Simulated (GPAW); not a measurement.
**Atomisation calculation of C₂HFO**

C₂HFO, computed with PBE/plane waves, scalar-relativistic datasets (GPAW 26.7.0).

The geometry comes from this level: GFN2-xTB.

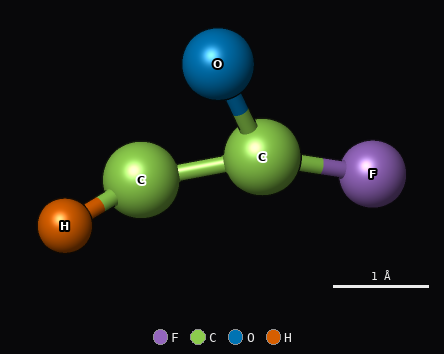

**Figure 1.** The structure (ball-and-stick view, seen at a tilt). Bond lengths as drawn: C–C 1.30 Å, C–F 1.29 Å, C–H 1.06 Å and C–O 1.31 Å.

**Input (molecule.py)**
```python
from ase import Atoms
from gpaw import GPAW, PW

atoms = Atoms(['F', 'C', 'C', 'O', 'H'],
    positions=[[ -0.621920,  -0.813100,   1.503410],
               [ -0.156770,  -0.336840,   0.399130],
               [ -0.002330,   0.700440,  -0.366450],
               [  0.068410,  -0.911000,  -0.752500],
               [  0.712610,   1.360500,  -0.783590]])
atoms.center(vacuum=4.5)

calculator = GPAW(mode=PW(520), xc='PBE', maxiter=120, symmetry='off', txt='-')
atoms.calc = calculator

xcs = ['PW91', 'GGA_X_OPTX+GGA_C_LYP', 'MGGA_X_SCAN+MGGA_C_SCAN', 'BLYP', 'M06-L', 'AM05', 'revTPSS', 'GGA_X_N12+GGA_C_N12', 'GGA_XC_B97_D']
e = atoms.get_potential_energy()
e_mol = {'PBE': e}
for xc in xcs:
    e_mol[xc] = e + calculator.get_xc_difference(xc)

e_atom = {}
for symbol in sorted(set(atoms.symbols)):
    atom = Atoms(symbol, cell=atoms.cell, pbc=atoms.pbc)
    atom.center()
    atom.calc = GPAW(mode=PW(520),
                     xc='PBE',
                     maxiter=150,
                     symmetry='off',
                     hund=True,
                     txt=f'{symbol}_atom.txt')
    e = atom.get_potential_energy()
    e_atom[symbol] = {'PBE': e}
    for xc in xcs:
        e_atom[symbol][xc] = e + atom.calc.get_xc_difference(xc)

atomisation = {xc: sum(e_atom[x][xc] for x in atoms.symbols) - e_mol[xc] for xc in e_mol}
for xc, de in atomisation.items():
    print(f'{xc:32} {de:9.3f} eV')
```

Run on 1 thread of Arm Neoverse V1, 24 GiB of memory available, shared host.

Launch command:
```bash
python3 molecule.py
```

**The program's output**
```
__  _  _
 | _ |_)|_||  |
 |__||  | ||/\| - 26.7.0

units:  Angstrom and eV
cores:  1
OpenMP: False

Versions:
  Python: 3.12.14
  ASE:    3.29.0
  Numpy:  2.5.5
  Scipy:  1.18.1
  Libxc:  7.0.0

        _gpaw.cpython-312-aarch64-linux-gnu.so

Input parameters:
  mode=PW(ecut=520.0),
  maxiter=120,
  symmetry=Symmetry(point_group=False, time_reversal=False),
  xc=XC(name='PBE')

Diagonalizing LCAO Hamiltonian
Converting LCAO to pw mode
        .------------------------.
       /|                        |
      / |                        |
     /  |                        |
    /   |                        |
   /    |                        |
  /     |                        |
 *      |                        |
 |      |                        |
 |      |                        |
 |      |      F                 |
 |      |       CC H             |
 |      |                        |
 |      |       O                |
 |      .------------------------.
 |     /                        /
 |    /                        /
 |   /                        /
 |  /                        /
 | /                        /
 |/                        /
 *------------------------*

Atoms  # Å, Bohr magnetons
|   | symbol |        x |        y |        z |    initial magnetic moments |
|---|--------|----------|----------|----------|-----------------------------|
| 0 |      F | 4.500000 | 4.597900 | 6.787000 | ( 0.0000,  0.0000,  0.0000) |
| 1 |      C | 4.965150 | 5.074160 | 5.682720 | ( 0.0000,  0.0000,  0.0000) |
| 2 |      C | 5.119590 | 6.111440 | 4.917140 | ( 0.0000,  0.0000,  0.0000) |
| 3 |      O | 5.190330 | 4.500000 | 4.531090 | ( 0.0000,  0.0000,  0.0000) |
| 4 |      H | 5.834530 | 6.771500 | 4.500000 | ( 0.0000,  0.0000,  0.0000) |

Unit cell  # Å
| periodic |         x |         y |         z |   lengths |    angles |
|----------|-----------|-----------|-----------|-----------|-----------|
|       no | 10.334530 |  0.000000 |  0.000000 | 10.334530 | 90.000000 |
|       no |  0.000000 | 11.271500 |  0.000000 | 11.271500 | 90.000000 |
|       no |  0.000000 |  0.000000 | 11.287000 | 11.287000 | 90.000000 |

Number of symmetries: 1
Symmetry operations  # r_c * U_cc + t_c -> r_c
|   | kind |            matrix            |
|---|------|------------------------------|
| 0 |  E   |  1, 0, 0,  0, 1, 0,  0, 0, 1 |

BZ-sampling:
  Number of BZ points: 1
  Number of IBZ points: 1

  Monkhorst-Pack size: [1, 1, 1]
  Monkhorst-Pack shift: [0, 0, 0]

K-points  # in reciprocal-cell coordinates
|   |                                coordinates |     weight |
|---|--------------------------------------------|------------|
| 0 | (  0.00000000,   0.00000000,   0.00000000) | 1.00000000 |

Plane wave coefficients: 17696
Cutoff: 520.0 eV

Spin-components: 1 (collinear spins)
Bands:           17
Projectors:      23
Spin-degeneracy: 2
Datatype:        float64

  Storage: CPU
  Wave functions: 4_813_312 bytes (4_813_312 per core)
  Projectors: 9_060_352 bytes (9_060_352 per core)

Parallelization:
  kpt:    1
  domain: 1
  band:   1

Density:
  Valence electrons: 22.0
  Components: 1
  Grid points: [56 60 60]
  Charge: 0.0  # |e|

Potential:
  Grid points: [56 60 60]

species:
  F:
    name:    Fluorine
    Z:       9.0
    valence: 7
    core:    2
    charge:  0.0  # [|e|]
    file:    F.PBE.gz
    compensation charges:
      type: gauss
      rc: 0.20  # [Å]
      lmax: 2
    cutoffs:
      filter: 1.14  # [Å]
      core: 0.74  # [Å]
    projectors
    | kind |    occ | energy [eV] | rcut [Å] |
    |------|--------|-------------|----------|
    |   2s |  2.000 |     -29.898 |    0.635 |
    |   2p |  5.000 |     -11.110 |    0.635 |
    |    s |        |      -2.687 |    0.635 |
    |    p |        |      16.102 |    0.635 |
    |    d |        |       0.000 |    0.635 |

    Using partial waves for F as LCAO basis

  C:
    name:    Carbon
    Z:       6.0
    valence: 4
    core:    2
    charge:  0.0  # [|e|]
    file:    C.PBE.gz
    compensation charges:
      type: gauss
      rc: 0.20  # [Å]
      lmax: 2
    cutoffs:
      filter: 1.14  # [Å]
      core: 1.14  # [Å]
    projectors
    | kind |    occ | energy [eV] | rcut [Å] |
    |------|--------|-------------|----------|
    |   2s |  2.000 |     -13.751 |    0.635 |
    |   2p |  2.000 |      -5.284 |    0.635 |
    |    s |        |      13.461 |    0.635 |
    |    p |        |      21.927 |    0.635 |
    |    d |        |       0.000 |    0.635 |

    Using partial waves for C as LCAO basis

  O:
    name:    Oxygen
    Z:       8.0
    valence: 6
    core:    2
    charge:  0.0  # [|e|]
    file:    O.PBE.gz
    compensation charges:
      type: gauss
      rc: 0.21  # [Å]
      lmax: 2
    cutoffs:
      filter: 1.17  # [Å]
      core: 0.83  # [Å]
    projectors
    | kind |    occ | energy [eV] | rcut [Å] |
    |------|--------|-------------|----------|
    |   2s |  2.000 |     -23.961 |    0.688 |
    |   2p |  4.000 |      -9.029 |    0.598 |
    |    s |        |       3.251 |    0.688 |
    |    p |        |      18.182 |    0.598 |
    |    d |        |       0.000 |    0.619 |

    Using partial waves for O as LCAO basis

  H:
    name:    Hydrogen
    Z:       1.0
    valence: 1
    core:    0
    charge:  0.0  # [|e|]
    file:    H.PBE.gz
    compensation charges:
      type: gauss
      rc: 0.15  # [Å]
      lmax: 2
    cutoffs:
      filter: 0.85  # [Å]
      core: 0.53  # [Å]
    projectors
    | kind |    occ | energy [eV] | rcut [Å] |
    |------|--------|-------------|----------|
    |   1s |  1.000 |      -6.494 |    0.476 |
    |    s |        |      20.717 |    0.476 |
    |    p |        |       0.000 |    0.476 |

    Using partial waves for H as LCAO basis

Reference energy: -6822.679480  # eV

eigensolver:
  PPCG
  Converge bands: occupied
  niter=2

density mixing:
  MSR1-Mixer
  Pratt-step length: 0.05
  Maximum mixing coefficient: 0.75
  Old densities: 10
  SVD Regularization: 0.005
  Good broyden scale: 1.0
  Trust region scale: 1.0
  Backstep threshold: 4.0
  History deletion threshold: 6.0
  Fourier metric: weight=20.0, sigma=0.015

occupation numbers:
  # Zero width

poisson solver:
  ecut: 4160.0  # eV

xc functional:
  name: PBE with 2 nearest neighbor stencil

Initialization done in: 1.203 s

convergence criteria:
- Maximum [total energy] change in last 3 cyles: 0.0005 eV / valence electron
- Maximum integral of absolute [dens]ity change: 0.0001 electrons / valence electron
- Maximum integral of absolute [eigenst]ate change: 4e-08 eV^2 / valence electron
maximum number of iterations: 120

SCF iterations
|iter     |     time |      energy | eigst |  dens |
|---------|----------|-------------|-------|-------|
|iter:   1| 00:00:02 |  -29.930277 | +0.42 |       |
|iter:   2| 00:00:03 |  -29.553074 | -1.50 | -0.84 |
|iter:   3| 00:00:04 |  -27.811966 | -0.79 | -0.88 |
|iter:   4| 00:00:05 |  -27.826598 | -1.70 | -1.48 |
|iter:   5| 00:00:06 |  -27.799650 | -2.17 | -1.71 |
|iter:   6| 00:00:07 |  -27.793778 | -3.00 | -1.94 |
|iter:   7| 00:00:09 |  -27.793930c| -3.93 | -2.54 |
|iter:   8| 00:00:10 |  -27.793968c| -5.07 | -2.89 |
|iter:   9| 00:00:11 |  -27.793968c| -6.03 | -3.64 |
|iter:  10| 00:00:12 |  -27.793968c| -7.34 | -4.17c|
|iter:  11| 00:00:13 |  -27.793968c| -7.63c| -4.90c|

Converged in 11 steps
SCF loop duration: 11.056 s (1.005 s/step)
Energy contributions relative to reference atoms: (reference = -6822.679480)

Energy contributions:
  Kinetic:          32.699493
  Coulomb:         -32.283849
  Zero:              0.346958
  External:          0.000000
  Xc:              -28.556570
  Entropy:           0.000000
  Spinorbit:         0.000000
  ----------------------------
  Free energy:     -27.793968
  Extrapolated:    -27.793968

dipole moment: (0.162304, 0.206723, 0.180765)  # |e|*Ang

Fermi level: -3.280
Eigenvalues  # (at kpt = [0.000, 0.000, 0.000])
| band index |      eig [eV] | occ [0-2] |
|------------|---------------|-----------|
|          0 |       -32.882 |     2.000 |
|        ... |               |           |
|          3 |       -16.267 |     2.000 |
|          4 |       -13.579 |     2.000 |
|          5 |       -12.918 |     2.000 |
|          6 |       -12.664 |     2.000 |
|          7 |       -10.197 |     2.000 |
|          8 |        -9.513 |     2.000 |
|          9 |        -9.060 |     2.000 |
|         10 |        -4.958 |     2.000 |
|         11 |        -1.602 |     0.000 |
|         12 |        -1.407 |     0.000 |
|         13 |        -0.404 |     0.000 |
|         14 |         0.608 |     0.000 |
|         15 |         0.746 |     0.000 |
|         16 |         1.106 |     0.000 |

Gap: 3.355 eV
Transition (v -> c):
  (s=0, k=0, n=10, [0.00, 0.00, 0.00]) -> (s=0, k=0, n=11, [0.00, 0.00, 0.00])
No difference between direct/indirect transitions
vacuum-level: 0.285  # V
PBE                                 21.617 eV
PW91                                21.681 eV
GGA_X_OPTX+GGA_C_LYP                20.578 eV
MGGA_X_SCAN+MGGA_C_SCAN             20.455 eV
BLYP                                20.505 eV
M06-L                               20.795 eV
AM05                                23.018 eV
revTPSS                             20.449 eV
GGA_X_N12+GGA_C_N12                 20.946 eV
GGA_XC_B97_D                        20.436 eV
```

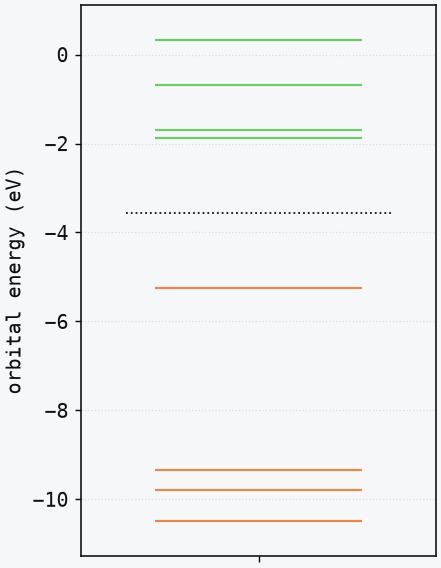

**Figure 2.** Orbital energies near the frontier; the dotted line parts filled from empty levels, and levels within 0.02 eV of each other stand side by side. Highest filled −5.24 eV, lowest empty −1.89 eV, 3.35 eV apart.

**Key numbers**

```json
{"quantity": "outcome", "value": "converged"}
{"quantity": "energy relative to the program's reference atoms", "value": "−27.7940 eV"}
{"quantity": "atomisation energy", "value": "21.617 eV"}
{"quantity": "HOMO", "value": "−5.24 eV"}
{"quantity": "LUMO", "value": "−1.89 eV"}
{"quantity": "dipole moment", "value": "1.53 D"}
{"quantity": "wall time", "value": "2.1 min"}
{"quantity": "peak memory", "value": "1.3 GiB"}
```
